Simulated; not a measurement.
## CH2AlBrClF: molecular dynamics (part 1 of 5)

The run: molecular dynamics of CH2AlBrClF. Method and program: UKS PBE0-D4/def2-SVP.

It belongs to a series of runs on one base structure; here: dynamics from the start. Figures and captions count atoms from 1; the log counts them from 0 in places.

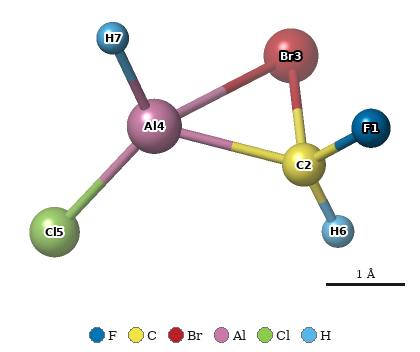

*The structure as given in the input (ball-and-stick view, seen at a tilt; atoms are numbered from 1 in the order of the input). Sticks mark near contacts.*

Bond lengths as drawn: Al–Br 2.55 Å, Al–C 1.98 Å, Al–Cl 2.11 Å, Al–H 1.57 Å, Br–C 2.13 Å, C–F 1.33 Å and C–H 1.10 Å.

**The input**
```yaml
crystal:
  periodic: [false, false, false]
  atoms:
    - { symbol: F, position_ang: [-1.757185, -0.92705, 0.604926] }
    - { symbol: C, position_ang: [-0.731506, -0.641478, -0.18706] }
    - { symbol: Br, position_ang: [1.026342, -1.535605, 0.607923] }
    - { symbol: Al, position_ang: [0.463644, 0.903785, 0.140951] }
    - { symbol: Cl, position_ang: [1.512544, 1.59772, -1.549901] }
    - { symbol: H, position_ang: [-0.818725, -1.194252, -1.136032] }
    - { symbol: H, position_ang: [0.366186, 1.728979, 1.473494] }
magnetization:
  spin_polarized: true
basis:
  gaussian: { orbitals: def2-SVP }
hamiltonian:
  xc: pbe0
  dispersion: d4
md:
  timestep: 0.5
  n_steps: 150
  ensemble: nve
  temperature: 1500.0
  initial_velocities: maxwell_boltzmann
  seed: 638120
```

Hardware: 2 threads of Arm Neoverse N1, 16 GiB of memory available, shared host.

Command:
```bash
dft run input.yaml --threads 2 --pin off --max-ram 3072MiB --backend cpu --events-out ev --progress --plain --runs-dir out
```

**Log**
```
Engine: dft, aarch64-unknown-linux-gnu
Functional definition: PBE0
  parameter a = 0.25
  parameter kappa = 0.804
  parameter beta = 0.06672455060314922
  exchange = (1 - a)*pbe_x(kappa = kappa, mu = beta*pi^2/3) + a*exact_x
  correlation = pbe_c(beta = beta)
1083 factors; integrals over basis functions are off by at most 4.1e-4 eV
mean field evaluation 1: about -92916.0386 eV, gradient 1.7e1 eV
mean field evaluation 2: about -92915.4965 eV, gradient 2.0e1 eV
mean field evaluation 4: about -92917.3687 eV, gradient 7.6e-1 eV
mean field evaluation 8: about -92917.3889 eV, gradient 2.7e-2 eV
mean field -92917.38892839 eV, -3414.6510614499 hartree, gradient 3.3e-5 eV, S^2 0.000000; 0 other end points of the search recorded, 0 dependent functions left out
the calculation of the forces begins
reference -92917.38895491 eV, -3414.6510624247 hartree; 41, 41 occupied and 65, 65 virtual orbitals, 1083 factors
md step     0: t =     0.00 fs  T =  1500.0 K  F+E_penalty+E_count = -92917.55728411 eV  E_kin = 0.969450 eV  conserved = -92916.58783412 eV  (29 SCF iters)
these checks for a lower state are left out or cut short: starts, cluster_reference, orbital_swaps, neighbouring_geometries, increment
1083 factors; integrals over basis functions are off by at most 4.1e-4 eV
mean field evaluation 16: about -92917.3627 eV, gradient 5.4e-3 eV
mean field -92917.37990411 eV, -3414.6507298138 hartree, gradient 8.9e-5 eV, S^2 0.000000; 0 other end points of the search recorded, 0 dependent functions left out
the calculation of the forces begins
reference -92917.37993061 eV, -3414.6507307878 hartree; 41, 41 occupied and 65, 65 virtual orbitals, 1083 factors
md step     1: t =     0.50 fs  T =  1486.1 K  F+E_penalty+E_count = -92917.54822128 eV  E_kin = 0.960472 eV  conserved = -92916.58774961 eV  (30 SCF iters, 3 dispersion substeps)
[... from here on the SCF iterations and repeated set-up lines of each step are left out, up to the last step ...]
md step     2: t =     1.00 fs  T =  1445.7 K  F+E_penalty+E_count = -92917.52194300 eV  E_kin = 0.934355 eV  conserved = -92916.58758844 eV  (31 SCF iters, 3 dispersion substeps)
md step     3: t =     1.50 fs  T =  1382.5 K  F+E_penalty+E_count = -92917.48090732 eV  E_kin = 0.893540 eV  conserved = -92916.58736739 eV  (31 SCF iters, 3 dispersion substeps)
md step     4: t =     2.00 fs  T =  1302.0 K  F+E_penalty+E_count = -92917.42856028 eV  E_kin = 0.841454 eV  conserved = -92916.58710629 eV  (31 SCF iters, 3 dispersion substeps)
md step     5: t =     2.50 fs  T =  1210.2 K  F+E_penalty+E_count = -92917.36900838 eV  E_kin = 0.782180 eV  conserved = -92916.58682788 eV  (31 SCF iters, 3 dispersion substeps)
md step     6: t =     3.00 fs  T =  1114.2 K  F+E_penalty+E_count = -92917.30664705 eV  E_kin = 0.720091 eV  conserved = -92916.58655588 eV  (31 SCF iters, 3 dispersion substeps)
md step     7: t =     3.50 fs  T =  1020.4 K  F+E_penalty+E_count = -92917.24577331 eV  E_kin = 0.659461 eV  conserved = -92916.58631267 eV  (31 SCF iters, 3 dispersion substeps)
md step     8: t =     4.00 fs  T =   934.7 K  F+E_penalty+E_count = -92917.19022442 eV  E_kin = 0.604107 eV  conserved = -92916.58611758 eV  (31 SCF iters, 3 dispersion substeps)
md step     9: t =     4.50 fs  T =   862.0 K  F+E_penalty+E_count = -92917.14307984 eV  E_kin = 0.557098 eV  conserved = -92916.58598186 eV  (31 SCF iters, 3 dispersion substeps)
md step    10: t =     5.00 fs  T =   805.4 K  F+E_penalty+E_count = -92917.10646893 eV  E_kin = 0.520557 eV  conserved = -92916.58591238 eV  (29 SCF iters, 3 dispersion substeps)
md step    11: t =     5.50 fs  T =   766.8 K  F+E_penalty+E_count = -92917.08148361 eV  E_kin = 0.495577 eV  conserved = -92916.58590632 eV  (28 SCF iters, 3 dispersion substeps)
md step    12: t =     6.00 fs  T =   746.2 K  F+E_penalty+E_count = -92917.06822171 eV  E_kin = 0.482267 eV  conserved = -92916.58595462 eV  (29 SCF iters, 3 dispersion substeps)
md step    13: t =     6.50 fs  T =   742.5 K  F+E_penalty+E_count = -92917.06594171 eV  E_kin = 0.479901 eV  conserved = -92916.58604030 eV  (29 SCF iters, 3 dispersion substeps)
md step    14: t =     7.00 fs  T =   753.8 K  F+E_penalty+E_count = -92917.07331738 eV  E_kin = 0.487172 eV  conserved = -92916.58614562 eV  (30 SCF iters, 3 dispersion substeps)
md step    15: t =     7.50 fs  T =   777.5 K  F+E_penalty+E_count = -92917.08872118 eV  E_kin = 0.502466 eV  conserved = -92916.58625519 eV  (29 SCF iters, 3 dispersion substeps)
md step    16: t =     8.00 fs  T =   810.9 K  F+E_penalty+E_count = -92917.11045406 eV  E_kin = 0.524089 eV  conserved = -92916.58636465 eV  (30 SCF iters, 3 dispersion substeps)
md step    17: t =     8.50 fs  T =   851.5 K  F+E_penalty+E_count = -92917.13681331 eV  E_kin = 0.550330 eV  conserved = -92916.58648321 eV  (35 SCF iters, 3 dispersion substeps)
md step    18: t =     9.00 fs  T =   896.4 K  F+E_penalty+E_count = -92917.16595978 eV  E_kin = 0.579331 eV  conserved = -92916.58662857 eV  (31 SCF iters, 3 dispersion substeps)
md step    19: t =     9.50 fs  T =   942.1 K  F+E_penalty+E_count = -92917.19567254 eV  E_kin = 0.608860 eV  conserved = -92916.58681217 eV  (35 SCF iters, 3 dispersion substeps)
md step    20: t =    10.00 fs  T =   984.4 K  F+E_penalty+E_count = -92917.22321558 eV  E_kin = 0.636192 eV  conserved = -92916.58702319 eV  (35 SCF iters, 3 dispersion substeps)
md step    21: t =    10.50 fs  T =  1018.6 K  F+E_penalty+E_count = -92917.24554842 eV  E_kin = 0.658327 eV  conserved = -92916.58722104 eV  (35 SCF iters, 3 dispersion substeps)
md step    22: t =    11.00 fs  T =  1040.7 K  F+E_penalty+E_count = -92917.25994293 eV  E_kin = 0.672591 eV  conserved = -92916.58735203 eV  (35 SCF iters, 3 dispersion substeps)
md step    23: t =    11.50 fs  T =  1048.1 K  F+E_penalty+E_count = -92917.26477232 eV  E_kin = 0.677394 eV  conserved = -92916.58737836 eV  (35 SCF iters, 3 dispersion substeps)
md step    24: t =    12.00 fs  T =  1040.9 K  F+E_penalty+E_count = -92917.26006118 eV  E_kin = 0.672764 eV  conserved = -92916.58729671 eV  (35 SCF iters, 3 dispersion substeps)
md step    25: t =    12.50 fs  T =  1021.7 K  F+E_penalty+E_count = -92917.24748895 eV  E_kin = 0.660346 eV  conserved = -92916.58714335 eV  (35 SCF iters, 3 dispersion substeps)
md step    26: t =    13.00 fs  T =   994.6 K  F+E_penalty+E_count = -92917.22980730 eV  E_kin = 0.642831 eV  conserved = -92916.58697601 eV  (34 SCF iters, 3 dispersion substeps)
md step    27: t =    13.50 fs  T =   964.1 K  F+E_penalty+E_count = -92917.20993874 eV  E_kin = 0.623090 eV  conserved = -92916.58684841 eV  (35 SCF iters, 3 dispersion substeps)
md step    28: t =    14.00 fs  T =   933.5 K  F+E_penalty+E_count = -92917.19014094 eV  E_kin = 0.603351 eV  conserved = -92916.58679023 eV  (35 SCF iters, 3 dispersion substeps)
md step    29: t =    14.50 fs  T =   904.7 K  F+E_penalty+E_count = -92917.17153112 eV  E_kin = 0.584729 eV  conserved = -92916.58680166 eV  (35 SCF iters, 3 dispersion substeps)
md step    30: t =    15.00 fs  T =   877.6 K  F+E_penalty+E_count = -92917.15405169 eV  E_kin = 0.567188 eV  conserved = -92916.58686351 eV  (34 SCF iters, 3 dispersion substeps)
md step    31: t =    15.50 fs  T =   850.7 K  F+E_penalty+E_count = -92917.13675337 eV  E_kin = 0.549803 eV  conserved = -92916.58694998 eV  (35 SCF iters, 3 dispersion substeps)
md step    32: t =    16.00 fs  T =   821.8 K  F+E_penalty+E_count = -92917.11819975 eV  E_kin = 0.531161 eV  conserved = -92916.58703905 eV  (35 SCF iters, 3 dispersion substeps)
md step    33: t =    16.50 fs  T =   788.7 K  F+E_penalty+E_count = -92917.09683938 eV  E_kin = 0.509726 eV  conserved = -92916.58711342 eV  (35 SCF iters, 3 dispersion substeps)
md step    34: t =    17.00 fs  T =   749.1 K  F+E_penalty+E_count = -92917.07131481 eV  E_kin = 0.484157 eV  conserved = -92916.58715777 eV  (34 SCF iters, 3 dispersion substeps)
md step    35: t =    17.50 fs  T =   701.9 K  F+E_penalty+E_count = -92917.04077127 eV  E_kin = 0.453622 eV  conserved = -92916.58714888 eV  (34 SCF iters, 3 dispersion substeps)
md step    36: t =    18.00 fs  T =   647.1 K  F+E_penalty+E_count = -92917.00527946 eV  E_kin = 0.418227 eV  conserved = -92916.58705214 eV  (31 SCF iters, 3 dispersion substeps)
md step    37: t =    18.50 fs  T =   587.3 K  F+E_penalty+E_count = -92916.96640152 eV  E_kin = 0.379570 eV  conserved = -92916.58683132 eV  (35 SCF iters, 3 dispersion substeps)
md step    38: t =    19.00 fs  T =   528.0 K  F+E_penalty+E_count = -92916.92773145 eV  E_kin = 0.341256 eV  conserved = -92916.58647525 eV  (35 SCF iters, 3 dispersion substeps)
md step    39: t =    19.50 fs  T =   478.0 K  F+E_penalty+E_count = -92916.89498975 eV  E_kin = 0.308956 eV  conserved = -92916.58603413 eV  (29 SCF iters, 3 dispersion substeps)
md step    40: t =    20.00 fs  T =   448.0 K  F+E_penalty+E_count = -92916.87514939 eV  E_kin = 0.289514 eV  conserved = -92916.58563556 eV  (29 SCF iters, 3 dispersion substeps)
md step    41: t =    20.50 fs  T =   447.1 K  F+E_penalty+E_count = -92916.87440825 eV  E_kin = 0.288961 eV  conserved = -92916.58544744 eV  (29 SCF iters, 3 dispersion substeps)
md step    42: t =    21.00 fs  T =   479.7 K  F+E_penalty+E_count = -92916.89563004 eV  E_kin = 0.310044 eV  conserved = -92916.58558615 eV  (30 SCF iters, 3 dispersion substeps)
md step    43: t =    21.50 fs  T =   542.5 K  F+E_penalty+E_count = -92916.93662187 eV  E_kin = 0.350588 eV  conserved = -92916.58603370 eV  (36 SCF iters, 3 dispersion substeps)
md step    44: t =    22.00 fs  T =   624.8 K  F+E_penalty+E_count = -92916.99043794 eV  E_kin = 0.403800 eV  conserved = -92916.58663770 eV  (34 SCF iters, 3 dispersion substeps)
md step    45: t =    22.50 fs  T =   712.5 K  F+E_penalty+E_count = -92917.04767869 eV  E_kin = 0.460476 eV  conserved = -92916.58720304 eV  (35 SCF iters, 3 dispersion substeps)
md step    46: t =    23.00 fs  T =   792.0 K  F+E_penalty+E_count = -92917.09947588 eV  E_kin = 0.511887 eV  conserved = -92916.58758858 eV  (31 SCF iters, 3 dispersion substeps)
md step    47: t =    23.50 fs  T =   854.0 K  F+E_penalty+E_count = -92917.13967824 eV  E_kin = 0.551924 eV  conserved = -92916.58775429 eV  (32 SCF iters, 3 dispersion substeps)
md step    48: t =    24.00 fs  T =   894.0 K  F+E_penalty+E_count = -92917.16554049 eV  E_kin = 0.577801 eV  conserved = -92916.58773943 eV  (32 SCF iters, 3 dispersion substeps)
md step    49: t =    24.50 fs  T =   912.2 K  F+E_penalty+E_count = -92917.17718436 eV  E_kin = 0.589568 eV  conserved = -92916.58761634 eV  (32 SCF iters, 3 dispersion substeps)
md step    50: t =    25.00 fs  T =   911.4 K  F+E_penalty+E_count = -92917.17650944 eV  E_kin = 0.589056 eV  conserved = -92916.58745310 eV  (32 SCF iters, 3 dispersion substeps)
md step    51: t =    25.50 fs  T =   895.6 K  F+E_penalty+E_count = -92917.16613326 eV  E_kin = 0.578838 eV  conserved = -92916.58729525 eV  (33 SCF iters, 3 dispersion substeps)
md step    52: t =    26.00 fs  T =   868.8 K  F+E_penalty+E_count = -92917.14865089 eV  E_kin = 0.561487 eV  conserved = -92916.58716433 eV  (33 SCF iters, 3 dispersion substeps)
md step    53: t =    26.50 fs  T =   834.3 K  F+E_penalty+E_count = -92917.12625484 eV  E_kin = 0.539189 eV  conserved = -92916.58706544 eV  (33 SCF iters, 3 dispersion substeps)
md step    54: t =    27.00 fs  T =   794.7 K  F+E_penalty+E_count = -92917.10062174 eV  E_kin = 0.513626 eV  conserved = -92916.58699601 eV  (33 SCF iters, 3 dispersion substeps)
md step    55: t =    27.50 fs  T =   751.9 K  F+E_penalty+E_count = -92917.07293353 eV  E_kin = 0.485982 eV  conserved = -92916.58695202 eV  (34 SCF iters, 3 dispersion substeps)
md step    56: t =    28.00 fs  T =   707.1 K  F+E_penalty+E_count = -92917.04392799 eV  E_kin = 0.456995 eV  conserved = -92916.58693255 eV  (31 SCF iters, 3 dispersion substeps)
md step    57: t =    28.50 fs  T =   660.7 K  F+E_penalty+E_count = -92917.01393622 eV  E_kin = 0.427000 eV  conserved = -92916.58693647 eV  (32 SCF iters, 3 dispersion substeps)
md step    58: t =    29.00 fs  T =   612.8 K  F+E_penalty+E_count = -92916.98296887 eV  E_kin = 0.396021 eV  conserved = -92916.58694787 eV  (32 SCF iters, 3 dispersion substeps)
md step    59: t =    29.50 fs  T =   563.4 K  F+E_penalty+E_count = -92916.95102688 eV  E_kin = 0.364102 eV  conserved = -92916.58692504 eV  (33 SCF iters, 3 dispersion substeps)
md step    60: t =    30.00 fs  T =   513.7 K  F+E_penalty+E_count = -92916.91879223 eV  E_kin = 0.331990 eV  conserved = -92916.58680268 eV  (33 SCF iters, 3 dispersion substeps)
md step    61: t =    30.50 fs  T =   467.4 K  F+E_penalty+E_count = -92916.88861203 eV  E_kin = 0.302085 eV  conserved = -92916.58652739 eV  (32 SCF iters, 3 dispersion substeps)
md step    62: t =    31.00 fs  T =   431.8 K  F+E_penalty+E_count = -92916.86519076 eV  E_kin = 0.279065 eV  conserved = -92916.58612542 eV  (32 SCF iters, 3 dispersion substeps)
md step    63: t =    31.50 fs  T =   416.6 K  F+E_penalty+E_count = -92916.85500831 eV  E_kin = 0.269258 eV  conserved = -92916.58575019 eV  (30 SCF iters, 3 dispersion substeps)
md step    64: t =    32.00 fs  T =   430.5 K  F+E_penalty+E_count = -92916.86387456 eV  E_kin = 0.278245 eV  conserved = -92916.58562995 eV  (30 SCF iters, 3 dispersion substeps)
md step    65: t =    32.50 fs  T =   475.9 K  F+E_penalty+E_count = -92916.89349000 eV  E_kin = 0.307577 eV  conserved = -92916.58591319 eV  (30 SCF iters, 3 dispersion substeps)
md step    66: t =    33.00 fs  T =   545.8 K  F+E_penalty+E_count = -92916.93930051 eV  E_kin = 0.352767 eV  conserved = -92916.58653308 eV  (30 SCF iters, 3 dispersion substeps)
md step    67: t =    33.50 fs  T =   625.6 K  F+E_penalty+E_count = -92916.99154058 eV  E_kin = 0.404300 eV  conserved = -92916.58724085 eV  (33 SCF iters, 3 dispersion substeps)
md step    68: t =    34.00 fs  T =   698.2 K  F+E_penalty+E_count = -92917.03899988 eV  E_kin = 0.451231 eV  conserved = -92916.58776845 eV  (31 SCF iters, 3 dispersion substeps)
md step    69: t =    34.50 fs  T =   750.6 K  F+E_penalty+E_count = -92917.07311467 eV  E_kin = 0.485137 eV  conserved = -92916.58797757 eV  (33 SCF iters, 3 dispersion substeps)
md step    70: t =    35.00 fs  T =   777.2 K  F+E_penalty+E_count = -92917.09020488 eV  E_kin = 0.502323 eV  conserved = -92916.58788209 eV  (32 SCF iters, 3 dispersion substeps)
md step    71: t =    35.50 fs  T =   779.5 K  F+E_penalty+E_count = -92917.09140449 eV  E_kin = 0.503819 eV  conserved = -92916.58758551 eV  (32 SCF iters, 3 dispersion substeps)
md step    72: t =    36.00 fs  T =   764.3 K  F+E_penalty+E_count = -92917.08115068 eV  E_kin = 0.493943 eV  conserved = -92916.58720741 eV  (32 SCF iters, 3 dispersion substeps)
md step    73: t =    36.50 fs  T =   740.4 K  F+E_penalty+E_count = -92917.06533095 eV  E_kin = 0.478489 eV  conserved = -92916.58684215 eV  (32 SCF iters, 3 dispersion substeps)
md step    74: t =    37.00 fs  T =   716.7 K  F+E_penalty+E_count = -92917.04975301 eV  E_kin = 0.463203 eV  conserved = -92916.58655018 eV  (32 SCF iters, 3 dispersion substeps)
md step    75: t =    37.50 fs  T =   700.5 K  F+E_penalty+E_count = -92917.03912284 eV  E_kin = 0.452757 eV  conserved = -92916.58636537 eV  (32 SCF iters, 3 dispersion substeps)
md step    76: t =    38.00 fs  T =   696.5 K  F+E_penalty+E_count = -92917.03645191 eV  E_kin = 0.450148 eV  conserved = -92916.58630424 eV  (32 SCF iters, 3 dispersion substeps)
md step    77: t =    38.50 fs  T =   706.1 K  F+E_penalty+E_count = -92917.04275327 eV  E_kin = 0.456380 eV  conserved = -92916.58637342 eV  (35 SCF iters, 3 dispersion substeps)
md step    78: t =    39.00 fs  T =   727.8 K  F+E_penalty+E_count = -92917.05692161 eV  E_kin = 0.470350 eV  conserved = -92916.58657187 eV  (34 SCF iters, 3 dispersion substeps)
md step    79: t =    39.50 fs  T =   756.4 K  F+E_penalty+E_count = -92917.07577387 eV  E_kin = 0.488888 eV  conserved = -92916.58688560 eV  (34 SCF iters, 3 dispersion substeps)
md step    80: t =    40.00 fs  T =   784.5 K  F+E_penalty+E_count = -92917.09432155 eV  E_kin = 0.507044 eV  conserved = -92916.58727743 eV  (35 SCF iters, 3 dispersion substeps)
md step    81: t =    40.50 fs  T =   802.6 K  F+E_penalty+E_count = -92917.10642484 eV  E_kin = 0.518749 eV  conserved = -92916.58767534 eV  (35 SCF iters, 3 dispersion substeps)
md step    82: t =    41.00 fs  T =   801.5 K  F+E_penalty+E_count = -92917.10599651 eV  E_kin = 0.518031 eV  conserved = -92916.58796576 eV  (35 SCF iters, 3 dispersion substeps)
md step    83: t =    41.50 fs  T =   774.9 K  F+E_penalty+E_count = -92917.08880608 eV  E_kin = 0.500793 eV  conserved = -92916.58801355 eV  (34 SCF iters, 3 dispersion substeps)
md step    84: t =    42.00 fs  T =   722.3 K  F+E_penalty+E_count = -92917.05454289 eV  E_kin = 0.466822 eV  conserved = -92916.58772087 eV  (34 SCF iters, 3 dispersion substeps)
md step    85: t =    42.50 fs  T =   651.5 K  F+E_penalty+E_count = -92917.00820395 eV  E_kin = 0.421088 eV  conserved = -92916.58711634 eV  (33 SCF iters, 3 dispersion substeps)
md step    86: t =    43.00 fs  T =   577.3 K  F+E_penalty+E_count = -92916.95950155 eV  E_kin = 0.373095 eV  conserved = -92916.58640670 eV  (34 SCF iters, 3 dispersion substeps)
md step    87: t =    43.50 fs  T =   516.4 K  F+E_penalty+E_count = -92916.91962950 eV  E_kin = 0.333729 eV  conserved = -92916.58590075 eV  (34 SCF iters, 3 dispersion substeps)
md step    88: t =    44.00 fs  T =   480.9 K  F+E_penalty+E_count = -92916.89659660 eV  E_kin = 0.310784 eV  conserved = -92916.58581249 eV  (29 SCF iters, 3 dispersion substeps)
md step    89: t =    44.50 fs  T =   473.3 K  F+E_penalty+E_count = -92916.89200604 eV  E_kin = 0.305900 eV  conserved = -92916.58610573 eV  (29 SCF iters, 3 dispersion substeps)
md step    90: t =    45.00 fs  T =   487.4 K  F+E_penalty+E_count = -92916.90151664 eV  E_kin = 0.314975 eV  conserved = -92916.58654126 eV  (31 SCF iters, 3 dispersion substeps)
md step    91: t =    45.50 fs  T =   512.9 K  F+E_penalty+E_count = -92916.91836924 eV  E_kin = 0.331502 eV  conserved = -92916.58686713 eV  (31 SCF iters, 3 dispersion substeps)
md step    92: t =    46.00 fs  T =   541.9 K  F+E_penalty+E_count = -92916.93721566 eV  E_kin = 0.350242 eV  conserved = -92916.58697355 eV  (31 SCF iters, 3 dispersion substeps)
md step    93: t =    46.50 fs  T =   571.0 K  F+E_penalty+E_count = -92916.95594712 eV  E_kin = 0.369044 eV  conserved = -92916.58690281 eV  (30 SCF iters, 3 dispersion substeps)
md step    94: t =    47.00 fs  T =   601.1 K  F+E_penalty+E_count = -92916.97523331 eV  E_kin = 0.388465 eV  conserved = -92916.58676809 eV  (31 SCF iters, 3 dispersion substeps)
```

Time and hardware: the PBE0-D4/def2-SVP dynamics run behind this (7 atoms in its input) took 22 min of wall time on 2 threads of Arm Neoverse N1. The machine was shared with other jobs. The program was a development build.
